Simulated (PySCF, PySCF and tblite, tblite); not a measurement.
# C₆H₉NOS: telling isomers apart by computed NMR, part 4 of 4

PySCF and tblite. Atoms count from 0. The steps go on from the part before.

### 14 Shieldings, isomer B, conformer 1: B3LYP/pcSseg-1

Job settings and geometry (Å):

```
{"job": {"xc": "B3LYP", "basis": "pcSseg-1", "kind": "nmr", "pop": false}, "charge": 0, "multiplicity": 1}
N     -2.569009    -0.352754     1.563573
C     -1.917638    -0.303826     0.619670
C     -1.058889    -0.234362    -0.557907
C     -0.437111     1.167885    -0.682252
C      0.450924     1.508719     0.505164
S      1.898352     0.390185     0.577953
O      2.422086     0.382298    -0.817062
C      0.939191    -1.164073     0.703564
C      0.019340    -1.330748    -0.496785
H     -1.683612    -0.414129    -1.442278
H     -1.235255     1.910952    -0.763823
H      0.163314     1.205882    -1.595837
H      0.857225     2.514725     0.401159
H     -0.078750     1.429394     1.454986
H      0.390846    -1.141241     1.645801
H      1.675902    -1.966752     0.733809
H      0.618401    -1.285290    -1.410928
H     -0.464077    -2.310546    -0.450465
```

Standard output:

```text
coarse grid: 15872 points
cycle   1  E = -761.8357471659  dE =  1.484e+00  |g| = 1.034e+00  |ddm| = 4.062e+00
cycle   2  E = -760.5168379212  dE =  1.319e+00  |g| = 2.666e+00  |ddm| = 5.545e+00
cycle   3  E = -762.0262675545  dE = -1.509e+00  |g| = 3.028e-01  |ddm| = 4.942e+00
cycle   4  E = -762.0409880778  dE = -1.472e-02  |g| = 1.998e-01  |ddm| = 5.304e-01
cycle   5  E = -762.0486269700  dE = -7.639e-03  |g| = 7.957e-02  |ddm| = 2.115e-01
cycle   6  E = -762.0498388269  dE = -1.212e-03  |g| = 2.557e-02  |ddm| = 6.545e-02
cycle   7  E = -762.0499814431  dE = -1.426e-04  |g| = 3.284e-03  |ddm| = 2.518e-02
cycle   8  E = -762.0499838284  dE = -2.385e-06  |g| = 8.405e-04  |ddm| = 5.229e-03
final grid: 149544 points
cycle   9  E = -762.1330973987  dE = -4.789e-05  |g| = 6.778e-03  |ddm| = 3.635e-02
cycle  10  E = -762.1330814209  dE =  1.598e-05  |g| = 1.088e-02  |ddm| = 1.642e-02
cycle  11  E = -762.1331072929  dE = -2.587e-05  |g| = 2.318e-03  |ddm| = 1.320e-02
cycle  12  E = -762.1331083020  dE = -1.009e-06  |g| = 4.117e-04  |ddm| = 2.763e-03
cycle  13  E = -762.1331083330  dE = -3.103e-08  |g| = 1.537e-04  |ddm| = 4.615e-04
cycle  14  E = -762.1331083357  dE = -2.696e-09  |g| = 1.108e-04  |ddm| = 1.648e-04
cycle  15  E = -762.1331083383  dE = -2.541e-09  |g| = 1.541e-05  |ddm| = 8.489e-05
cycle  16  E = -762.1331083383  dE = -4.593e-11  |g| = 4.217e-06  |ddm| = 1.695e-05
converged SCF energy = -762.1331083383

GIAO shielding tensors (ppm)
atom      isotropic    diamagn.    paramagn.     s11        s22        s33       span
  0 N      -39.849     341.735    -381.584   -217.718   -199.921    298.091    515.809
  1 C       56.471     262.213    -205.742    -66.332    -55.749    291.494    357.825
  2 C      152.179     249.453     -97.274    141.654    149.149    165.733     24.079
  3 C      159.706     247.163     -87.457    142.743    153.252    183.124     40.381
  4 C      132.512     254.033    -121.521    110.434    126.813    160.289     49.855
  5 S      202.972    1052.430    -849.458     34.710    108.398    465.807    431.097
  6 O      293.088     401.065    -107.977     82.199    301.074    495.991    413.792
  7 C      132.517     254.034    -121.517    110.437    126.818    160.296     49.859
  8 C      159.709     247.160     -87.451    142.742    153.263    183.123     40.381
  9 H       29.059      29.352      -0.292     25.206     26.635     35.337     10.131
 10 H       30.072      29.839       0.232     24.895     27.885     37.435     12.539
 11 H       28.627      30.780      -2.153     24.611     27.817     33.454      8.843
 12 H       29.283      29.894      -0.611     25.023     27.473     35.355     10.332
 13 H       29.136      32.384      -3.248     25.423     28.961     33.025      7.602
 14 H       29.136      32.385      -3.248     25.423     28.961     33.025      7.602
 15 H       29.283      29.895      -0.612     25.022     27.472     35.355     10.333
 16 H       28.627      30.779      -2.152     24.611     27.817     33.454      8.843
 17 H       30.072      29.840       0.231     24.895     27.885     37.435     12.540
```

Run time: 31 s. Hardware: 1 thread of INTEL XEON PLATINUM 8581C at 2.10GHz, shared host; peak memory 1.1 GiB.

This run: HOMO -6.65 eV, LUMO 0.15 eV; dipole 0.70 D.

### 15 Shieldings, isomer B, conformer 2: B3LYP/pcSseg-1

Job settings and geometry (Å):

```
{"job": {"xc": "B3LYP", "basis": "pcSseg-1", "kind": "nmr", "pop": false}, "charge": 0, "multiplicity": 1}
N      3.136795    -1.871201    -0.345670
C      2.204557    -1.267330    -0.059356
C      1.009608    -0.500930     0.278044
C      0.985117     0.801264    -0.543061
C     -0.198284     1.677073    -0.162404
S     -1.773017     0.849851    -0.605789
O     -2.813703     1.628260     0.114742
C     -1.510960    -0.634091     0.438220
C     -0.241971    -1.359216     0.018408
H      1.055905    -0.249535     1.346636
H      0.939186     0.558961    -1.609273
H      1.913332     1.352150    -0.364856
H     -0.213282     1.905201     0.903941
H     -0.184991     2.610736    -0.724691
H     -2.386193    -1.264793     0.282492
H     -1.478953    -0.323251     1.483071
H     -0.156902    -2.292737     0.582427
H     -0.295004    -1.614096    -1.044537
```

Standard output:

```text
coarse grid: 15872 points
cycle   1  E = -761.8247413785  dE =  1.483e+00  |g| = 1.040e+00  |ddm| = 4.103e+00
cycle   2  E = -760.3448628399  dE =  1.480e+00  |g| = 2.776e+00  |ddm| = 6.206e+00
cycle   3  E = -762.0165068633  dE = -1.672e+00  |g| = 3.287e-01  |ddm| = 5.553e+00
cycle   4  E = -762.0335887942  dE = -1.708e-02  |g| = 2.201e-01  |ddm| = 5.649e-01
cycle   5  E = -762.0424708013  dE = -8.882e-03  |g| = 9.216e-02  |ddm| = 2.316e-01
cycle   6  E = -762.0441862724  dE = -1.715e-03  |g| = 2.416e-02  |ddm| = 7.694e-02
cycle   7  E = -762.0443105277  dE = -1.243e-04  |g| = 4.552e-03  |ddm| = 2.637e-02
cycle   8  E = -762.0443156266  dE = -5.099e-06  |g| = 8.309e-04  |ddm| = 7.558e-03
final grid: 149544 points
cycle   9  E = -762.1269439985  dE = -4.508e-05  |g| = 6.886e-03  |ddm| = 3.271e-02
cycle  10  E = -762.1269225295  dE =  2.147e-05  |g| = 1.204e-02  |ddm| = 1.764e-02
cycle  11  E = -762.1269539593  dE = -3.143e-05  |g| = 2.480e-03  |ddm| = 1.493e-02
cycle  12  E = -762.1269551225  dE = -1.163e-06  |g| = 4.591e-04  |ddm| = 2.795e-03
cycle  13  E = -762.1269551540  dE = -3.148e-08  |g| = 2.629e-04  |ddm| = 5.700e-04
cycle  14  E = -762.1269551669  dE = -1.291e-08  |g| = 9.936e-05  |ddm| = 2.412e-04
cycle  15  E = -762.1269551689  dE = -2.012e-09  |g| = 1.589e-05  |ddm| = 9.447e-05
cycle  16  E = -762.1269551689  dE = -5.457e-11  |g| = 4.228e-06  |ddm| = 2.153e-05
converged SCF energy = -762.1269551689

GIAO shielding tensors (ppm)
atom      isotropic    diamagn.    paramagn.     s11        s22        s33       span
  0 N      -38.024     341.053    -379.078   -206.343   -198.449    290.718    497.061
  1 C       56.840     258.591    -201.751    -67.070    -58.074    295.665    362.735
  2 C      149.710     247.915     -98.206    143.721    147.167    158.240     14.519
  3 C      148.854     248.012     -99.158    136.146    143.120    167.295     31.149
  4 C      119.661     251.673    -132.012     87.376    117.446    154.161     66.784
  5 S      154.581    1051.407    -896.826    -20.185     32.726    451.203    471.387
  6 O      251.515     394.185    -142.670     61.794    283.577    409.175    347.381
  7 C      119.657     251.666    -132.010     87.377    117.437    154.157     66.780
  8 C      148.852     248.014     -99.162    136.143    143.116    167.295     31.152
  9 H       29.631      30.626      -0.995     25.730     29.395     33.768      8.038
 10 H       30.063      30.662      -0.599     26.708     29.311     34.169      7.461
 11 H       29.504      29.588      -0.083     24.222     28.651     35.641     11.419
 12 H       29.424      31.433      -2.009     26.751     28.485     33.036      6.285
 13 H       28.558      29.650      -1.092     25.313     27.441     32.921      7.608
 14 H       28.559      29.650      -1.091     25.313     27.442     32.921      7.608
 15 H       29.424      31.432      -2.008     26.751     28.485     33.036      6.284
 16 H       29.504      29.589      -0.084     24.222     28.651     35.641     11.419
 17 H       30.063      30.662      -0.600     26.708     29.311     34.169      7.461
```

It took 29 s on 1 thread of INTEL XEON PLATINUM 8581C at 2.10GHz, shared host; peak memory 0.99 GiB.

This run: HOMO -6.65 eV, LUMO -0.11 eV; dipole 0.44 D.

### 16 Averages, isomer B: properties at B3LYP/pcSseg-1

Job settings and geometry (Å):

```
{"job": {"study": "conf", "smiles": "N#C[C@H]1CC[S@](=O)CC1", "search": {"seed": 5596, "n_embed": 60, "ff_keep": 14, "window": 2.5, "nmax": 4, "temps": [250, 298.15, 350], "t_ref": 298.15, "order": 0.001}, "level": {"nmr": {"xc": "B3LYP", "basis": "pcSseg-1"}, "alter": {"geometry": "GFN1-xTB"}, "change": "B3LYP/pcSseg-1; GFN1-xTB geometries"}, "kind": "conf"}, "charge": 0, "multiplicity": 1}
N     -2.569009    -0.352754     1.563573
C     -1.917638    -0.303826     0.619670
C     -1.058889    -0.234362    -0.557907
C     -0.437111     1.167885    -0.682252
C      0.450924     1.508719     0.505164
S      1.898352     0.390185     0.577953
O      2.422086     0.382298    -0.817062
C      0.939191    -1.164073     0.703564
C      0.019340    -1.330748    -0.496785
H     -1.683612    -0.414129    -1.442278
H     -1.235255     1.910952    -0.763823
H      0.163314     1.205882    -1.595837
H      0.857225     2.514725     0.401159
H     -0.078750     1.429394     1.454986
H      0.390846    -1.141241     1.645801
H      1.675902    -1.966752     0.733809
H      0.618401    -1.285290    -1.410928
H     -0.464077    -2.310546    -0.450465
```

Standard output:

```text
conformer  sym    E(xTB)   E(DFT)   G(298.15 K)  weight  dipole/D
    1     Cs      0.000    0.000    0.000   0.9997    0.699
    2     Cs      1.992    5.258    4.871   0.0003    0.439

mean shielding (ppm) by class
class atoms           250 K   298.15 K      350 K
  0 N  0            -39.849    -39.849    -39.848
  1 C  1             56.471     56.471     56.471
  2 C  2            152.179    152.178    152.176
  3 C  3,8          159.707    159.705    159.697
  4 C  4,7          132.514    132.511    132.502
  5 S  5            202.969    202.959    202.925
  6 O  6            293.086    293.077    293.047
  7 H  9             29.059      29.06      29.06
  8 H  10,17         30.072     30.072     30.072
  9 H  11,16         28.627     28.627     28.628
 10 H  12,15         29.283     29.283     29.283
 11 H  13,14         29.136     29.136     29.136
```

Wall time 60 s (1 thread of INTEL XEON PLATINUM 8581C at 2.10GHz, shared host). This counts the runs that the step sums up.

Against the first level, at 298 K (shieldings, ppm; largest changes first):

```csv
atoms,PBE0/pcSseg-1 in acetonitrile,B3LYP/pcSseg-1,change
O6,323.4,293.1,-30.3
S5,232,203,-29
N0,-13.4,-39.8,-26.5
C2,159.9,152.2,-7.7
"C3, C8",166.2,159.7,-6.5
"C4, C7",135.9,132.5,-3.4
C1,55.7,56.5,+0.8
"H12, H15",28.78,29.28,+0.50
H9,28.58,29.06,+0.48
"H10, H17",29.63,30.07,+0.44
```

Weights: from PBE0/pcSseg-1 in acetonitrile energies 1: 96 %, 2: 4 %; from B3LYP/pcSseg-1 energies 1: 100 %, 2: 0 % (with a dispersion term where the level has one and the same thermal terms, so they don't follow from the SCF energies alone). Times: 65 s and 60 s.

### 17 Assigning the signals

Job settings and geometry (Å):

```
{"job": {"study": "set", "relation": "regioisomers", "members": [{"smiles": "[N:1]#[C:2][C@@H:3]1[CH2:4][CH2:5][CH2:6][S@:7](=[O:8])[CH2:9]1"}, {"smiles": "[N:1]#[C:2][C@H:3]1[CH2:4][CH2:5][S@:6](=[O:7])[CH2:8][CH2:9]1"}, {"smiles": "[N:1]#[C:2][C@H:3]1[CH2:4][CH2:5][CH2:6][CH2:7][S@@:8]1=[O:9]"}], "charge": 0, "search": {"seed": 5596, "n_embed": 60, "ff_keep": 14, "window": 2.5, "nmax": 4, "temps": [250, 298.15, 350], "t_ref": 298.15, "order": 0.001}, "level": {"nmr": {"xc": "PBE0", "basis": "pcSseg-1", "solvent": "acetonitrile"}}, "dp4": {"C": [1.5, 10], "H": [0.15, 10]}, "second_levels": [{"nmr": {"xc": "B3LYP", "basis": "pcSseg-1"}, "wide": true, "alter": {"geometry": "GFN1-xTB"}, "change": "B3LYP/pcSseg-1; GFN1-xTB geometries"}], "kind": "set"}, "charge": 0, "multiplicity": 1}
N      3.615623    -0.441659    -0.562226
C      2.545843    -0.377082    -0.165847
C      1.182766    -0.279877     0.309575
C      0.261798    -1.109292    -0.596949
C     -1.179564    -1.091965    -0.094546
C     -1.758974     0.309639    -0.084041
S     -0.884125     1.343575     1.181824
O     -1.315440     2.718350     0.949133
C      0.768594     1.186665     0.346140
H      1.153133    -0.685355     1.329247
H      0.624990    -2.138648    -0.631504
H      0.302769    -0.708811    -1.613053
H     -1.786196    -1.733120    -0.738483
H     -1.222033    -1.504018     0.916888
H     -1.663813     0.810500    -1.046462
H     -2.809057     0.304336     0.206245
H      1.467522     1.783581     0.932921
H      0.687405     1.619500    -0.650516
```

Standard output:

```text
isomer  G rel   conformers  SMILES
A     2.584      2   N#C[C@@H]1CCC[S@](=O)C1
B     0.000      2   N#C[C@H]1CC[S@](=O)CC1
C     3.917      2   N#C[C@H]1CCCC[S@@]1=O

signals of isomer B at the second level: probabilities [0.0, 1.0, 0.0]
```

The 3 candidates (regioisomers), with energies and dipoles from their ensembles above, at 298 K; shieldings at PBE0/pcSseg-1 in acetonitrile:

```csv
isomer,SMILES,conformers,ΔE,ΔG,μ rms (D)
A,N#C[C@@H]1CCC[S@](=O)C1,2,2.94,2.58,8.26
B,N#C[C@H]1CC[S@](=O)CC1,2,0.00,0.00,0.91
C,N#C[C@H]1CCCC[S@@]1=O,2,3.82,3.92,3.16
```

Energies in kcal/mol.

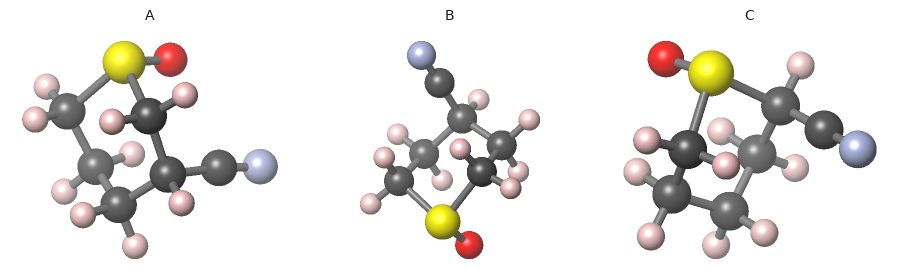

The leading conformer of each candidate.

The signals of isomer B, computed at a second level (B3LYP/pcSseg-1 on GFN1-xTB geometries), stand in for a spectrum. The test takes 6 C values, 9 H values (hydrogens on carbon alone). Each candidate's shieldings are matched to them as sorted lists by a straight-line fit, or by a shift alone where signals are few or close (slope 1; a small slope inflates the errors), and the errors are weighed by Student-t tails (C: width 1.5 ppm, H: width 0.15 ppm).

```csv
candidate,C slope,C mean error,C largest,H slope,H mean error,H largest,P(C),P(H),P(all)
A,1.05,2.6,5.4,0.87,0.19,0.63,0.0,0.7,0.0
B,1.07,0.7,1.6,0.71,0.14,0.32,99.9,99.3,100.0
C,1.04,1.9,4.1,1.11,0.25,0.53,0.1,0.0,0.0
```

Errors in ppm, probabilities in per cent.

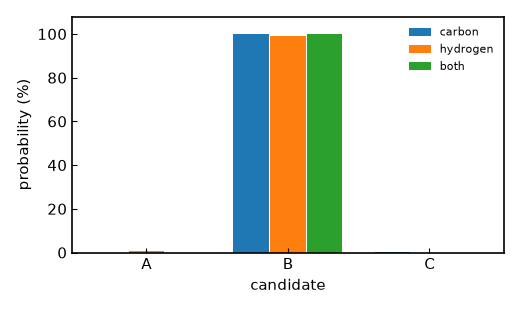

Probabilities for the signals of isomer B.

### 18 Results

The summary covers parts 1 to 4.

| quantity | value |
| --- | --- |
| conformers, isomer A | 2; the first in weight is no. 2 (C1), 61 % at 298 K |
| root-mean-square dipole, isomer A | 8.26 D |
| averaged ¹³C shifts, isomer A (PBE0/pcSseg-1 in acetonitrile) | 131.6, 58.6, 56.7, 33.8, 24.6, 19.6 ppm |
| averaged ¹H shifts, isomer A (PBE0/pcSseg-1 in acetonitrile) | 3.19, 3.04, 2.99, 2.87, 2.86, 2.72, 2.04, 2.01, 1.83 ppm |
| conformers, isomer B | 2; the first in weight is no. 1 (Cs), 96 % at 298 K |
| root-mean-square dipole, isomer B | 0.91 D |
| averaged ¹³C shifts, isomer B (PBE0/pcSseg-1 in acetonitrile) | 132.1, 51.9, 28.0, 21.7 ppm |
| averaged ¹H shifts, isomer B (PBE0/pcSseg-1 in acetonitrile) | 3.11, 2.95, 2.91, 2.79, 2.06 ppm |
| conformers, isomer C | 2; the first in weight is no. 1 (C1), 93 % at 298 K |
| root-mean-square dipole, isomer C | 3.16 D |
| averaged ¹³C shifts, isomer C (PBE0/pcSseg-1 in acetonitrile) | 127.6, 53.9, 49.3, 26.7, 23.3, 19.2 ppm |
| averaged ¹H shifts, isomer C (PBE0/pcSseg-1 in acetonitrile) | 3.74, 3.06, 3.05, 2.65, 2.46, 2.12, 1.88, 1.85, 1.75 ppm |
| lowest in free energy | isomer B |
| signals of B (B3LYP/pcSseg-1 on GFN1-xTB geometries) | best fit B, 100 % |

At 298 K conformer 2 holds 61 % of the ensemble for isomer A (65 % at 250 K, 57 % at 350 K). xTB puts no. 1 lowest, DFT no. 2. Among conformers of isomer A over 5 %, H16 differs by 1.19 ppm, while the average moves by 0.10 ppm from 250 to 350 K. At 298 K conformer 1 holds 96 % of the ensemble for isomer B (98 % at 250 K, 93 % at 350 K). Conformer 1 leads for isomer C with 93 % at 298 K, and its share goes from 96 % at 250 K to 90 % at 350 K. Among conformers of isomer C over 5 %, C6 differs by 13.1 ppm, while the average moves by 0.8 ppm from 250 to 350 K. Going from PBE0/pcSseg-1 in acetonitrile to B3LYP/pcSseg-1 moves O6 of isomer B most, by 30.3 ppm of raw shielding (the geometries differ too); the energies behind both averages, dispersion terms included where typed, rank the same conformer first. The test names the right isomer, B, with 100 %. The stand-in spectrum is computed, so it shares conformers and some errors with the candidates; a measured one would test harder.

Hardware for the timed runs behind this: one thread of Intel Xeon Platinum 8581C. The machines were shared with other jobs.
